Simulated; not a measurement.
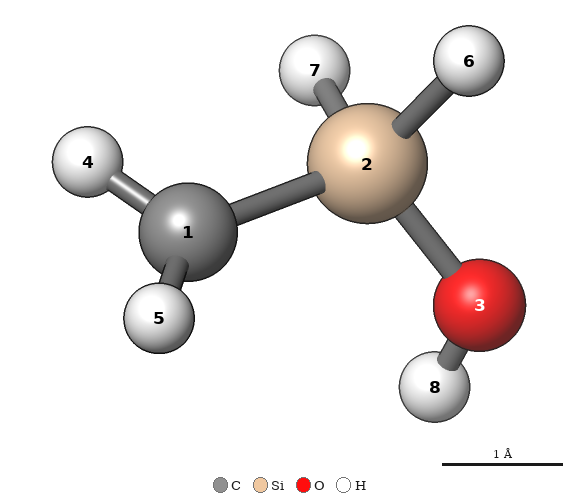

Figure made from data computed with an electronic-structure code.

State: neutral, doublet. Geometry: moved along internal coordinates away from the minimum.

Give the bond lengths.

```json
{"bond": "C1–Si2", "length (Å)": "1.840", "order": "single"}
{"bond": "C1–H4", "length (Å)": "1.086", "order": "single"}
{"bond": "C1–H5", "length (Å)": "1.087", "order": "single"}
{"bond": "Si2–O3", "length (Å)": "1.567", "order": "single"}
{"bond": "Si2–H6", "length (Å)": "1.485", "order": "single"}
{"bond": "Si2–H7", "length (Å)": "1.490", "order": "single"}
{"bond": "O3–H8", "length (Å)": "0.958", "order": "single"}
```

Timing: the PBE-D4/def2-TZVPP run behind this (8 atoms in its input) took 6 s of wall time on 4 threads (processor not recorded). The program was a development build.
